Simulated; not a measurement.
**C6Ge: geometry relaxation**

- system: C6Ge, SMILES [C]=C=C=C=C=[C]=[Ge]
- method: RKS PBE-D4/def2-SVP

Figures and captions count atoms from 1; the log counts them from 0 in places.

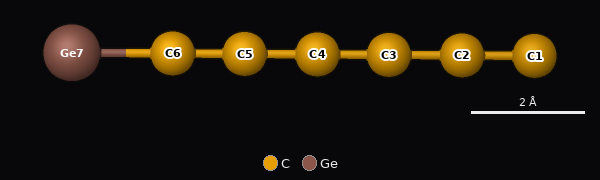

The input geometry (ball-and-stick view, seen on its broad side; atoms are numbered from 1 in the order of the input). Sticks mark near contacts. Bond lengths as drawn: C–C 1.28 to 1.31 Å and C–Ge 1.81 Å.

Input file:
```yaml
crystal:
  periodic: [false, false, false]
  atoms:
    - { symbol: C, position_ang: [0.0, 0.0, -3.9692218] }
    - { symbol: C, position_ang: [0.0, 0.0, -2.66932307] }
    - { symbol: C, position_ang: [0.0, 0.0, -1.35724001] }
    - { symbol: C, position_ang: [0.0, 0.0, -0.07684381] }
    - { symbol: C, position_ang: [0.0, 0.0, 1.22894915] }
    - { symbol: C, position_ang: [0.0, 0.0, 2.51814322] }
    - { symbol: Ge, position_ang: [0.0, 0.0, 4.32552632] }
basis:
  gaussian: { orbitals: def2-SVP }
hamiltonian:
  xc: pbe
  dispersion: d4
relax:
  f_tol: 0.002
  max_steps: 150
```

Machine: 4 threads of Arm Neoverse V2, 24 GiB of memory available, shared host.

Command:
```bash
dft run input.yaml --threads 4 --pin off --max-ram 10240MiB --backend cpu --events-out ev --progress --plain --runs-dir out
```

What the program printed:
```
The last accepted step is kept in [file] (removed where the run ends without a failure and the disk answers)
Engine: dft, aarch64-unknown-linux-gnu
Functional definition: PBE
  parameter kappa = 0.804
  parameter beta = 0.06672455060314922
  exchange = pbe_x(kappa = kappa, mu = beta*pi^2/3)
  correlation = pbe_c(beta = beta)
1299 factors; their error is unknown
mean field evaluation 1: about -62690.7484 eV, gradient 6.1e1 eV
mean field evaluation 2: about -62409.3643 eV, gradient 2.1e2 eV
mean field evaluation 4: about -62694.9555 eV, gradient 4.6e1 eV
mean field evaluation 8: about -62704.6569 eV, gradient 5.1e0 eV
mean field evaluation 16: about -62704.6625 eV, gradient 3.4e-2 eV
mean field -62704.66248209 eV, -2304.3538434699 hartree, gradient 6.2e-5 eV, S^2 0.000000; 0 other end points of the search recorded, 0 dependent functions left out
the calculation of the forces begins
reference -62704.66251258 eV, -2304.3538445904 hartree; 34, 34 occupied and 82, 82 virtual orbitals, 1299 factors
relax step   1: F+E_penalty+E_count = -62704.86046714 eV  Δ(F+E_penalty+E_count) = +0.000e0 eV  max|allowed force component| = 6.394e-3 eV/Å  Δτ_max = 0.0000 Å  (35 SCF iters, accepted)
these checks for a lower state are left out or cut short: starts, cluster_reference, orbital_swaps, neighbouring_geometries, increment
1299 factors; their error is unknown
mean field -62704.66247835 eV, -2304.3538433326 hartree, gradient 1.4e-5 eV, S^2 0.000000; 0 other end points of the search recorded, 0 dependent functions left out
the calculation of the forces begins
reference -62704.66250884 eV, -2304.3538444531 hartree; 34, 34 occupied and 82, 82 virtual orbitals, 1299 factors
relax step   2: F+E_penalty+E_count = -62704.86046786 eV  Δ(F+E_penalty+E_count) = -7.287e-7 eV  max|allowed force component| = 2.870e-3 eV/Å  Δτ_max = 0.0001 Å  (23 SCF iters, accepted)
these checks for a lower state are left out or cut short: starts, cluster_reference, orbital_swaps, neighbouring_geometries, increment
1299 factors; their error is unknown
mean field evaluation 32: about -62704.6625 eV, gradient 2.4e-5 eV
mean field -62704.66247663 eV, -2304.3538432692 hartree, gradient 2.4e-5 eV, S^2 0.000000; 0 other end points of the search recorded, 0 dependent functions left out
the calculation of the forces begins
reference -62704.66250712 eV, -2304.3538443897 hartree; 34, 34 occupied and 82, 82 virtual orbitals, 1299 factors
relax step   3: F+E_penalty+E_count = -62704.86046798 eV  Δ(F+E_penalty+E_count) = -1.188e-7 eV  max|allowed force component| = 1.650e-4 eV/Å  Δτ_max = 0.0001 Å  (22 SCF iters, accepted)
```

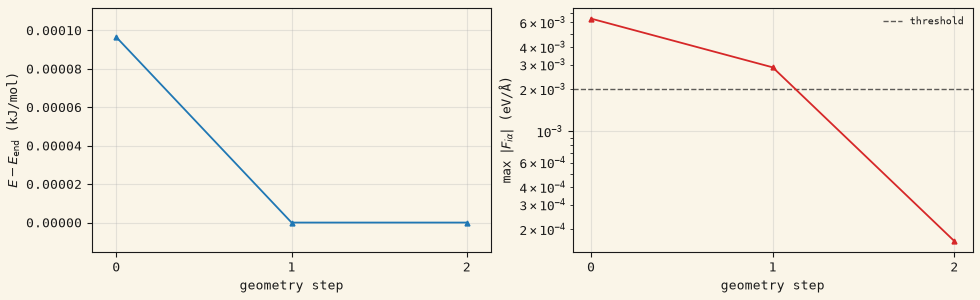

Progress of the relaxation, step by step (the first geometry is step 0 here and step 1 in the log). After 2 geometry steps the energy has fallen by next to nothing (0.0 kJ/mol). The largest force component goes from 0.0064 to 0.00016 eV/Å. No atom moves by more than 0.005 Å after the best rigid fit.

```
1299 factors; their error is unknown
mean field -62704.66247663 eV, -2304.3538432692 hartree, gradient 2.5e-5 eV, S^2 0.000000; 1 other end points of the search recorded, 0 dependent functions left out
the calculation of the forces begins
reference -62704.66250712 eV, -2304.3538443897 hartree; 34, 34 occupied and 82, 82 virtual orbitals, 1299 factors
Total energy: -62704.86049847 eV, -2304.3611204379 hartree
Atom 0 at     0.000000    -0.000000    -3.969131 Å, force     0.000000     0.000000     0.000086 eV/Å
Atom 1 at    -0.000000    -0.000000    -2.669241 Å, force    -0.000000    -0.000000    -0.000004 eV/Å
Atom 2 at    -0.000000    -0.000000    -1.357227 Å, force     0.000000    -0.000000     0.000041 eV/Å
Atom 3 at    -0.000000     0.000000    -0.076800 Å, force     0.000000     0.000000    -0.000031 eV/Å
Atom 4 at    -0.000000     0.000000     1.228912 Å, force     0.000000    -0.000000     0.000017 eV/Å
Atom 5 at    -0.000000     0.000000     2.518144 Å, force    -0.000000     0.000000    -0.000165 eV/Å
Atom 6 at     0.000000    -0.000000     4.325332 Å, force    -0.000000    -0.000000     0.000056 eV/Å
Dipole moment:    -0.000000    -0.000000     1.694985 e Å
```

Trajectory as extended XYZ (Å, eV, eV/Å), 3 frames, from step=1 to step=3:
```
7
Properties=species:S:1:pos:R:3:forces:R:3 step=1 energy=-62704.86047
C     0.0000    0.0000   -3.9692    0.0000   0.0000   0.0010
C     0.0000    0.0000   -2.6693    0.0000   0.0000   0.0029
C     0.0000    0.0000   -1.3572    0.0000   0.0000  -0.0051
C     0.0000    0.0000   -0.0768    0.0000   0.0000   0.0057
C     0.0000    0.0000    1.2289    0.0000   0.0000  -0.0060
C     0.0000    0.0000    2.5181    0.0000   0.0000   0.0064
Ge    0.0000    0.0000    4.3255    0.0000   0.0000  -0.0049
7
Properties=species:S:1:pos:R:3:forces:R:3 step=2 energy=-62704.86047
C     0.0000    0.0000   -3.9691    0.0000   0.0000   0.0000
C     0.0000    0.0000   -2.6693    0.0000   0.0000   0.0011
C     0.0000    0.0000   -1.3572    0.0000   0.0000  -0.0018
C     0.0000    0.0000   -0.0768    0.0000   0.0000   0.0021
C     0.0000    0.0000    1.2289    0.0000   0.0000  -0.0022
C     0.0000    0.0000    2.5181    0.0000   0.0000   0.0029
Ge    0.0000    0.0000    4.3254    0.0000   0.0000  -0.0020
7
Properties=species:S:1:pos:R:3:forces:R:3 step=3 energy=-62704.86047
C     0.0000    0.0000   -3.9691    0.0000   0.0000   0.0001
C     0.0000    0.0000   -2.6692    0.0000   0.0000   0.0000
C     0.0000    0.0000   -1.3572    0.0000   0.0000   0.0000
C     0.0000    0.0000   -0.0768    0.0000   0.0000   0.0000
C     0.0000    0.0000    1.2289    0.0000   0.0000   0.0000
C     0.0000    0.0000    2.5181    0.0000   0.0000  -0.0002
Ge    0.0000    0.0000    4.3253    0.0000   0.0000   0.0001
```

Summary:

```json
{"quantity": "outcome", "value": "converged"}
{"quantity": "total energy", "value": "−62704.8605 eV"}
{"quantity": "mean-field energy", "value": "−62704.6625 eV"}
{"quantity": "SCF solution under orbital rotations", "value": "stable"}
{"quantity": "largest force (length of the vector) at the end", "value": "under 0.001 eV/Å"}
{"quantity": "wall time", "value": "3.2 s (CPU time 12 s)"}
{"quantity": "peak memory", "value": "0.16 GiB"}
```
